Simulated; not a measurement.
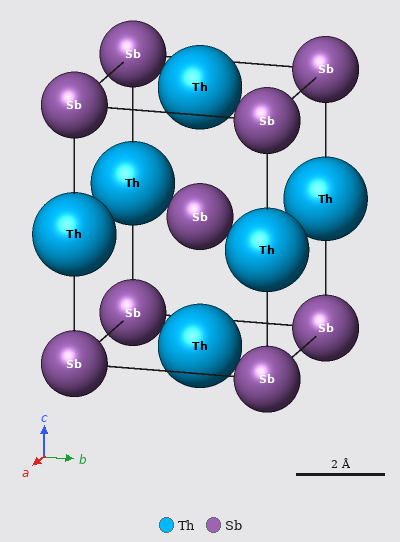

**Figure 1.** The structure as given in the input (spheres-only view of the cell 2 times as large as that of the calculation, set on its symmetry axes, seen slightly off an axis).

## Single-point calculation of ThSb

ThSb (I4/mmm, 2 atoms in the cell), computed with DFT PBEsol, scalar-relativistic, plane waves, PAW, no spin polarisation.

The structure was built on a prototype by a generator; it need not be a known phase.

### Output
```
Engine: dft, aarch64-unknown-linux-gnu
Pseudopotentials: kind: paw
Pseudopotential: Th, paw, valence charge 12, recommended cutoff 420 eV (normal), Th.paw
Pseudopotential: Sb, paw, valence charge 15, recommended cutoff 420 eV (normal), Sb.paw
Functional definition: PBEsol
  exchange = pbesol_x
  correlation = pbesol_c
Crystal: 2 atoms, lattice volume = 65.506 Å³
Basis set: ecut = 420 eV, 1299 PW (Γ), exchange–correlation on 60×60×64 points (8 copies of the dense FFT grid, shifted against one another)
Bands: 18, of which v1, the nominal top of the filled ones, is band 14 counted from 1 (13 counted from 0)
Symmetry: 16 space group operations
Space group: I4/mmm (ITA 139), of the structure as read, at distance tolerance 4.0e-5 Å
k-points: 244 of 2744
Non-local potential: Th, projectors of the file, l = 0: 3, l = 1: 2, l = 2: 2, l = 3: 3
Non-local potential: Sb, projectors of the file, l = 0: 2, l = 1: 2, l = 2: 2, l = 3: 2
PAW form: soft (Blöchl's): semilocal exchange-correlation on the pseudo side does not see the compensation charge
PAW frozen core: Th, regenerated for the run's functional, and the local potential with it (the file was generated under x = pbe(κ = 0.804, μ = 0.2195149727645171), c = pbe(β = 0.06672455060314922))
PAW frozen core: Sb, regenerated for the run's functional, and the local potential with it (the file was generated under x = pbe(κ = 0.804, μ = 0.2195149727645171), c = pbe(β = 0.06672455060314922))
PAW one-centre angular grid: Th, 590 points (default); XC on 64 Gauss nodes
PAW one-centre angular grid: Sb, 590 points (default); XC on 64 Gauss nodes
Initial density: superposition of atomic densities (neutral atoms: chi_scale 0, normalization atom), corrected by the library's trained network
Initial wavefunctions: pseudopotential atomic-orbital guess
Functional: x = pbesol(κ = 0.804, μ = 0.12345679012345678), c = pbesol(β = 0.046)
SCF iter   1: F=—  HF=-19465.894276 eV  |F-HF|=—  |Δ(HF+E_count)|=         —  Δρ=1.84e-3  dr2=1.04e-3  ethr=1.77e-3  ⟨swp⟩=4.8  Hψ=18962  notcnv=0
preconditioner: auto → Kerker (q_TF=auto, 2.354 Å⁻¹)  [metal: Δε(μ)=0.012 eV  Ē_g=5.078 eV  σ=0.150 eV  W_gap=0.04  n_scr=14 (ndim 8)  ℏωp=13.8 eV  f_vac=0.000  D(μ)=1.63/eV (n_scr^D=14)]
SCF iter   2: F=—  HF=-19465.892519 eV  |F-HF|=—  |Δ(HF+E_count)|=   1.76e-3  Δρ=1.13e-3  dr2=4.18e-4  ethr=3.84e-6  ⟨swp⟩=2.1  Hψ=9657  notcnv=0
SCF iter   3: F=—  HF=-19465.892465 eV  |F-HF|=—  |Δ(HF+E_count)|=   5.41e-5  Δρ=3.81e-4  dr2=5.85e-5  ethr=1.55e-6  ⟨swp⟩=2.0  Hψ=7448  notcnv=0
SCF iter   4: F=—  HF=-19465.892430 eV  |F-HF|=—  |Δ(HF+E_count)|=   3.56e-5  Δρ=9.93e-5  dr2=6.01e-6  ethr=2.17e-7  ⟨swp⟩=2.0  Hψ=7448  notcnv=0
SCF iter   5: F=—  HF=-19465.892429 eV  |F-HF|=—  |Δ(HF+E_count)|=   1.02e-6  Δρ=3.01e-5  dr2=7.07e-7  ethr=2.22e-8  ⟨swp⟩=2.5  Hψ=7492  notcnv=0
SCF iter   6: F=-19465.892429 eV  HF=-19465.892429 eV  |F-HF|=3.16e-8  |Δ(HF+E_count)|=   1.33e-7  Δρ=9.71e-6  dr2=4.65e-8  ethr=3.70e-10  ⟨swp⟩=8.7  Hψ=35335  notcnv=0
SCF 1 converged in 6 iterations: F = -19465.892429 eV  dr2 = 4.65e-8
  greatest PAW one-centre occupation: 0.996 electrons in one spin orbital (limit 2), on the Sb atom at site 1 (counted from 0), in its partial waves of l = 2
```

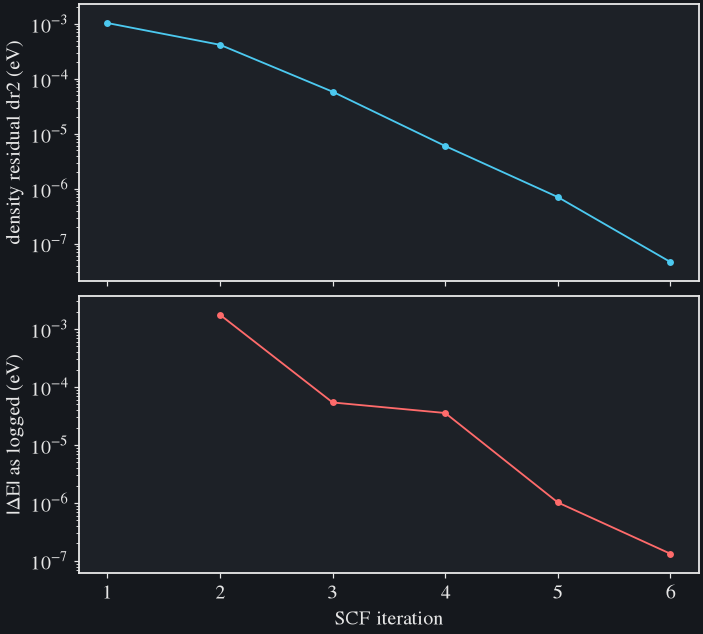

**Figure 2.** Convergence of the self-consistent field: density residual dr2 and size of the energy change against the SCF iteration. The residual falls at every step.

```
SCF converged after 6 iterations
Free energy (F): -19465.892429 eV
Harris-Foulkes:  -19465.892429 eV  (|F-HF|=3.16e-8)
Internal energy: -19465.874050 eV  (E = F + TS)
E sigma→0 (E₀):  -19465.883239 eV
Entropy (-TS):   -0.018379 eV (-9.189 meV/atom)
Fermi energy:    12.286378 eV
--- Per-component energies (eV) ---
  E_band       = -178.670536
  E_kinetic    = 432.064888
  E_local      = -2049.642190  (includes V_loc(G=0)·N_el)
  E_nonlocal   = 525.771932
  E_hartree    = 866.221871
  E_xc         = -523.006722
  E_vxc        = -273.935491  (∫ρ·V_xc dr)
  E_paw        = -16375.630835  (= ΣΔE_a)
  E_vpaw       = -545.383516  (= ΣTr[D̂ρ^β])
  E_aug_tail   = -0.000002  (compensation charges beyond the density's cutoff)
  E_ewald      = -2342.122176
  E_core_change = 0.469186  (= ΣΔE_core)
  E_smearing   = -0.018379  (= −TS)
  E_closure    = -0.000000  (closes the sum)
  Σ components = -19465.892429   (vs F -19465.892429, Δ=0.00e0)
--- Forces (eV/Å), atoms counted from 1 ---
  atom   1  Th     0.00000000     0.00000000    -0.00000000
  atom   2  Sb    -0.00000000     0.00000000    -0.00000000
  max |Σ_I F_I| component: 1.14e-29 eV/Å
--- Stress (GPa, compression-positive) ---
       -6.783691       0.000000       0.000000
        0.000000      -6.783691       0.000000
        0.000000       0.000000       4.463530
  P = ⅓ Tr σ = -3.0346 GPa (-30.346 kbar)
--- Band table (eV; the first three rows and the last of 244) ---
  k-point 0: bands = ["-28.0102", "-16.2513", "-16.2485", "-16.2124", "-16.2041", "-16.2041", "-5.7990", "-5.7619", "-5.7619", "1.9421", "11.0656", "11.0656", "11.2673", "12.1617", "12.1617", "12.6031", "12.9690", "13.1321"]
  k-point 1: bands = ["-28.0096", "-16.2517", "-16.2486", "-16.2123", "-16.2041", "-16.2040", "-5.8112", "-5.7714", "-5.7633", "2.0144", "10.7816", "10.8887", "11.0712", "12.2055", "12.2415", "12.6025", "13.0998", "13.2666"]
  k-point 2: bands = ["-28.0080", "-16.2528", "-16.2489", "-16.2122", "-16.2039", "-16.2037", "-5.8662", "-5.7759", "-5.7674", "2.2219", "10.1343", "10.5166", "10.6738", "12.2465", "12.4271", "12.6725", "13.3617", "13.5060"]
  k-point 243: bands = ["-27.9949", "-16.2461", "-16.2454", "-16.2139", "-16.1995", "-16.1995", "-6.1169", "-5.9122", "-5.9122", "2.7186", "10.2505", "10.6137", "10.7553", "10.7553", "13.5288", "13.5316", "13.8089", "13.8089"]
```

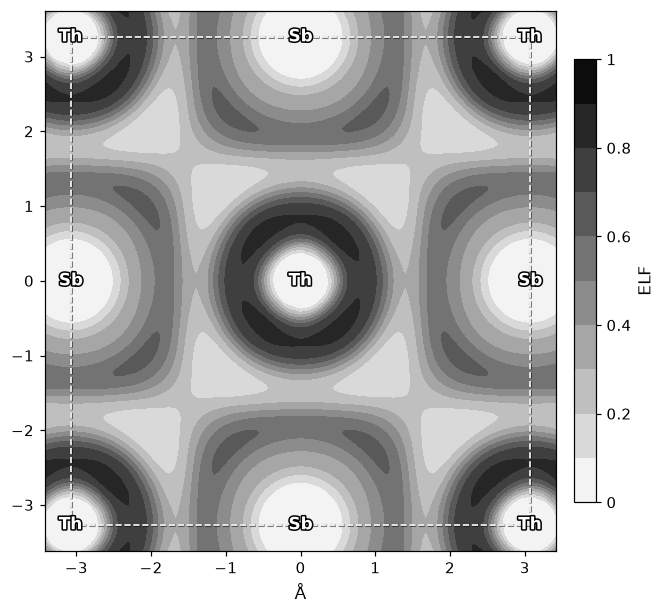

**Figure 3.** Electron localisation function on the (11̄0) plane of the conventional cell. The section cuts through Th and Sb sites. Th–Sb (3.07 Å): the ELF peaks at about 0.55 in the valence shell of Sb, 1.3 Å from its nucleus, and drops to about 0.30 between the two atoms; no shared electron pair. Th–Sb (3.26 Å): the ELF peaks at about 0.55 in the valence shell of Sb, 1.3 Å from its nucleus, and drops to about 0.25 between the two atoms; no shared electron pair. The strong features right at Th lie inside the PAW spheres (semicore, d or f shells) and say nothing about bonding. Core electrons are frozen (PAW), so the fields are smoothed inside the atomic spheres.

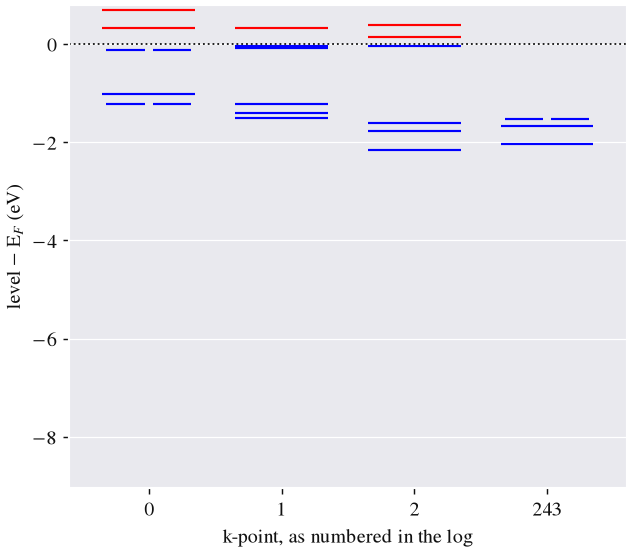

**Figure 4.** Kohn–Sham levels near the Fermi level (dotted) at the few k-points that the log prints; levels within 0.02 eV of each other stand side by side. The system is metallic on the full mesh.

This output came from the following input.

### Input file
```yaml
crystal:
  lattice:
    - [0.0, 3.2643361796, 3.0736989467]
    - [3.2643361796, 0.0, 3.0736989467]
    - [3.2643361796, 3.2643361796, 0.0]
  atoms:
    - { symbol: Th, position: [0.5, 0.5, 0.5] }
    - { symbol: Sb, position: [0.0, 0.0, 0.0] }
basis:
  ecutwfc: 420
kpoints:
  mp_grid: { grid: [14, 14, 14] }
hamiltonian:
  xc: pbesol
scf:
  occupations: { method: gaussian, width: 0.15 }
output:
  forces: true
  stress: true
  eigenvalues: true
  write_density: true
  write_potential: true
  elf: true
  volumetric_format: npy
```

Run as:
```bash
dft run input.yaml --threads 2 --pin off --max-ram 5120MiB --backend cpu --events-out ev --progress --plain --runs-dir out
```

### Results in brief

| quantity | value |
| --- | --- |
| outcome | converged |
| space group (tolerance 0.01 Å) | I4/mmm (139) |
| electrons treated | 27 |
| free energy | −19465.8924 eV |
| Fermi energy | 12.286 eV |
| gap on the k-point mesh | none (metallic) |
| pressure | −3.03 GPa |
| largest force (length of the vector) | under 0.001 eV/Å |
| hardware | 2 threads of Arm Neoverse V1, 24 GiB of memory available, shared host |
| wall time | 12 s (CPU time 24 s) |
| peak memory | 0.53 GiB |

### Notes

Spin–orbit coupling is left out, which matters for Th.
